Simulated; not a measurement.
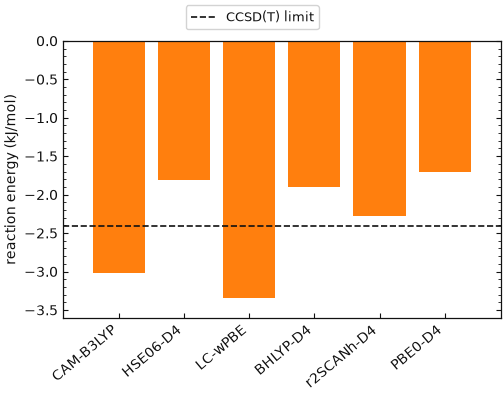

Electronic reaction energy of BSi₂H₇SO ([SiH3]O[SiH2]BS) + C₂H₈Si (C[SiH2]C) → CH₇BSSi (C[SiH2]BS) + CH₈OSi₂ (C[SiH2]O[SiH3]) (SMILES in brackets) at several levels (functionals in def2-TZVPP unless a basis is named), isolated molecules at PBE0-D4 triple-zeta geometries, minima by their frequencies, no zero-point or thermal terms. The line is frozen-core CCSD(T) at the basis limit (MP2 extrapolated from triple and quadruple zeta, plus CCSD(T) less MP2 in a smaller set). No dispersion term is added to CAM-B3LYP and LC-wPBE.

What range do the values span, the line included?

Answer. From −3.3 kJ/mol (LC-wPBE) to −1.7 kJ/mol (PBE0-D4).

Give the values.

Answer.
| level | kJ/mol | less CCSD(T) limit |
| --- | --- | --- |
| CAM-B3LYP | −3.0 | −0.6 |
| HSE06-D4 | −1.8 | 0.6 |
| LC-wPBE | −3.3 | −0.9 |
| BHLYP-D4 | −1.9 | 0.5 |
| r2SCANh-D4 | −2.3 | 0.1 |
| PBE0-D4 | −1.7 | 0.7 |
| CCSD(T) limit | −2.4 | 0.0 |

Caveats: one conformer of each flexible molecule.
